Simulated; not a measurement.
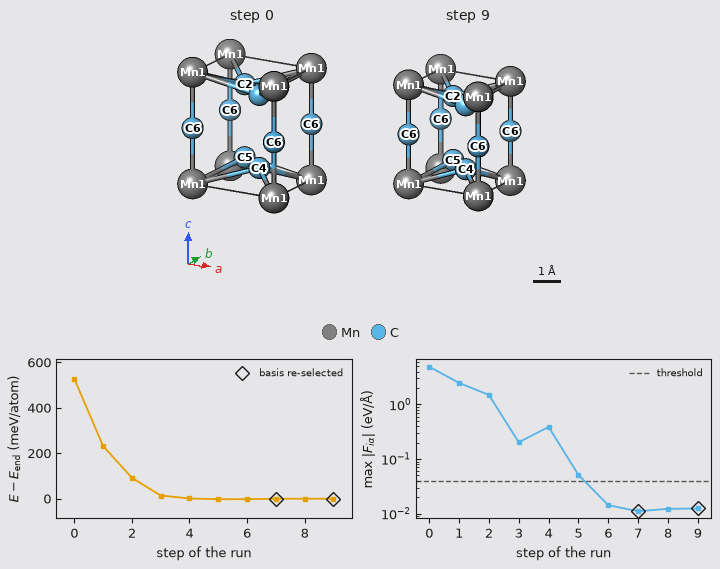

First and last geometry of a relaxation of crystalline MnC5 (a generated structure, set up in P6/mmm) (coarse preliminary run), with the history of the run. A ball-and-stick model of the cell of the calculation, seen slightly off an axis.

Computed with DFT PBE, scalar-relativistic, plane waves, PAW.

The input:
```yaml
crystal:
  lattice:
    - [4.58753107, 0.0, 0.0]
    - [-2.29376554, 3.97291845, 0.0]
    - [0.0, 0.0, 4.2701088]
  atoms:
    - { symbol: Mn, position: [0.0, 0.0, 0.0], spin: 4.0 }
    - { symbol: C, position: [0.33333333, 0.66666667, 0.82693303] }
    - { symbol: C, position: [0.66666667, 0.33333333, 0.82693303] }
    - { symbol: C, position: [0.66666667, 0.33333333, 0.17306697] }
    - { symbol: C, position: [0.33333333, 0.66666667, 0.17306697] }
    - { symbol: C, position: [0.0, 0.0, 0.5] }
basis:
  ecutwfc: 420
kpoints:
  mp_grid: { grid: [6, 6, 4] }
hamiltonian:
  xc: pbe
scf:
  occupations: { method: gaussian, width: 0.1 }
  lower_state_search: "off"
output:
  forces: true
  stress: true
  eigenvalues: true
  populations: true
magnetization:
  spin_polarized: true
relax:
  adjacent_minimum: "off"
  f_tol: 0.04
  max_steps: 70
  cell: { stress_tol: 0.4 }
```

Launched with:
```bash
dft run input.yaml --threads 1 --pin off --max-ram 2560MiB --backend cpu --events-out ev --progress --plain --runs-dir out
```

Read the history and describe the run.

It converged. After 7 accepted moves (9 points after the start) the energy has fallen by 528 meV per atom. The largest force component goes from 4.9 to 0.012 eV/Å. The pressure goes from −26.37 to −0.02 GPa. The SCF was repeated twice at an unchanged geometry on a basis and grid sized afresh for the cell, which shifted the energy by 2.2 meV per atom at most. The largest moves relative to the cell, 0.017 Å, are those of C2, C3, C4 and C5. C4 goes along +c. Mn stays in place. Cell: a = b 4.588 → 3.933 Å (−14.3 %), c 4.270 → 3.791 Å (−11.2 %). Volume −34.8 %. Near-neighbour distances that change, for instance: Mn1–C2 2.750 → 2.368 Å, Mn1–C6 2.135 → 1.895 Å, C2–C5 1.478 → 1.346 Å. The space group stays P6/mmm (No. 191). The program noted that the starting moments weren't kept.

Run time: the PBE cell relaxation behind this (6 atoms in its input) needed 1.7 min of wall time on one thread of Intel Xeon at 2.7 GHz, with a peak memory of 0.42 GiB. The host was shared, and the program was a development build.
